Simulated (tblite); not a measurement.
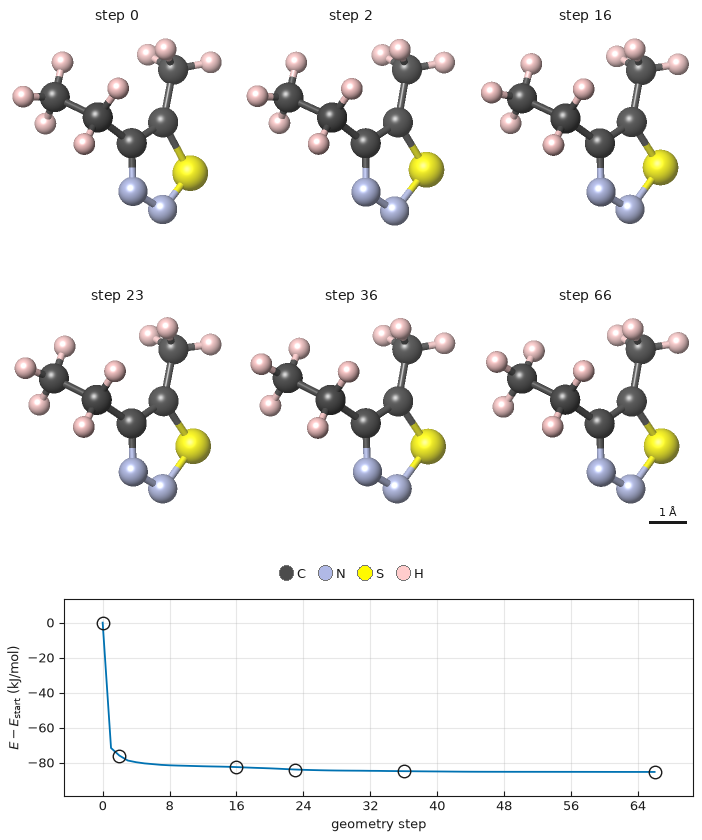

Frames of a relaxation of C₅H₈N₂S, marked on the history of the run. A ball-and-stick model, seen from a free direction.

Computed with GFN2-xTB geometry optimisation, gas phase in tblite 0.8.0. 

What happens along the run?

Over 66 geometry steps the energy falls by 85.3 kJ/mol. The largest move after the best rigid fit is that of an H atom, 0.44 Å. Largest moves by element: H 0.44 Å, S 0.22 Å, C 0.07 Å, N 0.03 Å. Some distances before and after: N–S 1.460 → 1.662 Å, C–S 1.780 → 1.720 Å, C–C 1.346 → 1.382 Å, N–N 1.284 → 1.254 Å. Bond angles that change, for instance: H–C–H 114.3° → 108.5°, C–C–S 102.5° → 107.4°, S–C–C 128.1° → 123.4°. Among other motions, torsion angles change about C–C by about 25°. From step 0 to 2: the S atom moves most (0.13 Å), energy −75.9 kJ/mol. From step 2 to 16: an H atom moves most (0.10 Å), energy −6.58 kJ/mol. From step 16 to 23: H atoms move most (0.13 Å), energy −1.39 kJ/mol. From step 23 to 36: H atoms move most (0.12 Å), energy −0.95 kJ/mol. From step 36 to 66: an H atom moves most (0.11 Å), energy −0.44 kJ/mol.

Time and hardware: the GFN2-xTB geometry optimisation behind this (16 atoms in its input) needed 0.43 s on one thread of Arm Neoverse V1, with a peak memory of 0.16 GiB. The host was shared with other jobs.
